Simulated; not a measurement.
# Formation energy of Ca_Ga in GaN

Ca on a Ga site (Ca_Ga) in GaN (F4̄3m), in a supercell of 54 atoms. The energies are r²SCAN results of an electronic-structure code. Formation energies are given with chemical potentials of the pure elements. For Ga that is the Ga-rich limit. Other conditions shift all charge states alike, by an amount that depends on the compounds of Ca too. The solid line is the lowest formation energy, dotted lines continue each charge state, and the slope is the charge.

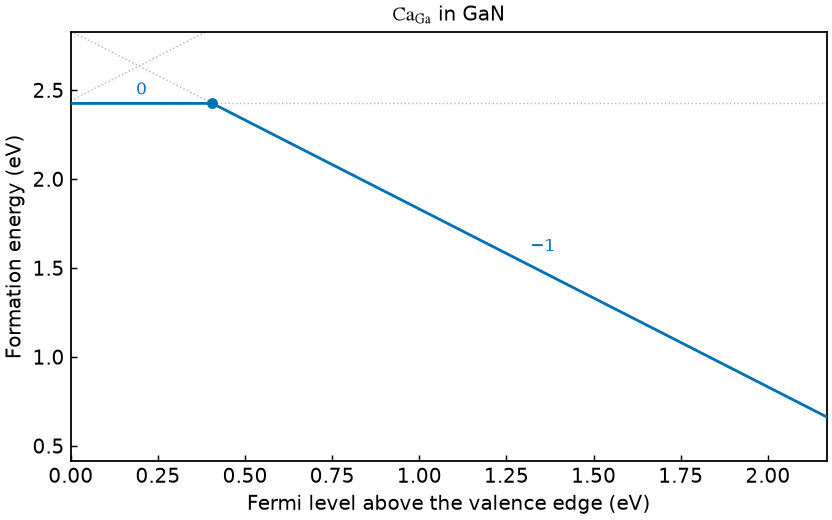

As the Fermi level rises through the gap, the lowest state goes 0 → −1. The transition level is ε(0/−1) = 0.41 eV above the valence edge. ε(+1/0) lies less than 0.2 eV outside the gap, too little to rule it out inside.

Charge states from +1 to −1 were run. The corrections for finite cell size reach 0.20 eV. The gap is 2.17 eV in r²SCAN, as a rule still less than the measured one. Ca is taken from the pure element. If one of its compounds is more stable under these conditions, the defect costs more, by the same amount in every charge state.

Values given without a source come from calculations.

Measured cost of this study's runs, whether or not they are used above, all on 4 threads of Arm Neoverse V1, shared host:

| run | level | formula | atoms | charge | k-mesh | cutoff | runs | wall time |
| --- | --- | --- | --- | --- | --- | --- | --- | --- |
| relaxation of atoms | r2SCAN | CaGa26N27 | 54 | -1 | 2×2×2 | 500 eV | 1 | 5.9 min |
| relaxation of atoms | r2SCAN, spin-polarised | CaGa26N27 | 54 | 0 | 2×2×2 | 500 eV | 1 | 36 min |
| relaxation of atoms | r2SCAN | CaGa26N27 | 54 | +1 | 2×2×2 | 500 eV | 1 | 23 min |
| relaxation of atoms | r2SCAN, spin-polarised | CaGa26N27 | 54 | +1 | 2×2×2 | 500 eV | 1 | 18 min |
| relaxation of atoms | r2SCAN | GaN | 2 | 0 | 6×6×6 | 500 eV | 1 | 1.8 s |
| SCF, from a saved state | r2SCAN | CaGa26N27 | 54 | -1 | 2×2×2 | 500 eV | 1 | 67 s |
| SCF, from a saved state | r2SCAN, spin-polarised | CaGa26N27 | 54 | 0 | 2×2×2 | 500 eV | 3 | 7.2 to 10 min each |
| SCF and fields at the nuclei, from a saved state | r2SCAN, spin-polarised | CaGa26N27 | 54 | 0 | 2×2×2 | 500 eV | 1 | 2.3 min |
| SCF, from a saved state | r2SCAN | CaGa26N27 | 54 | +1 | 2×2×2 | 500 eV | 1 | 90 s |
| SCF and fields at the nuclei, from a saved state | r2SCAN, spin-polarised | CaGa26N27 | 54 | +1 | 2×2×2 | 500 eV | 1 | 2.5 min |
| SCF and bands | r2SCAN | GaN | 2 | 0 | 6×6×6 | 500 eV | 1 | 1.8 s |
| place-levels (post-processing) | r2SCAN | CaGa26N27 | 54 | 0 | – | – | 1 | 0.49 s |

Each time is that of one step. Some steps read the files of earlier runs, which need not all be listed here.
